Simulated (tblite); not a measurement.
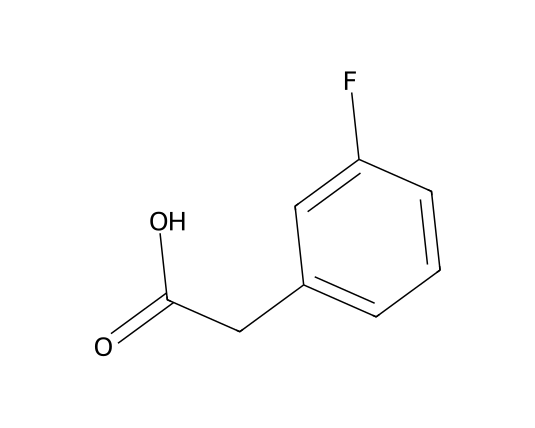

The picture comes from a calculation with tblite.

Question: Write the SMILES.

Answer: O=C(O)Cc1cccc(F)c1

Question: Give the formula, hydrogens included.

Answer: C8H7FO2.

Question: An optimisation with GFN2-xTB gave a structure of which point group?

Answer: C1. Other conformers may differ.

The GFN2-xTB harmonic vibrations run behind this (18 atoms in its input) took 0.48 s on 2 threads of AMD EPYC 9R45, with a peak memory of 0.18 GiB. The host was shared with other jobs, which can slow a run.
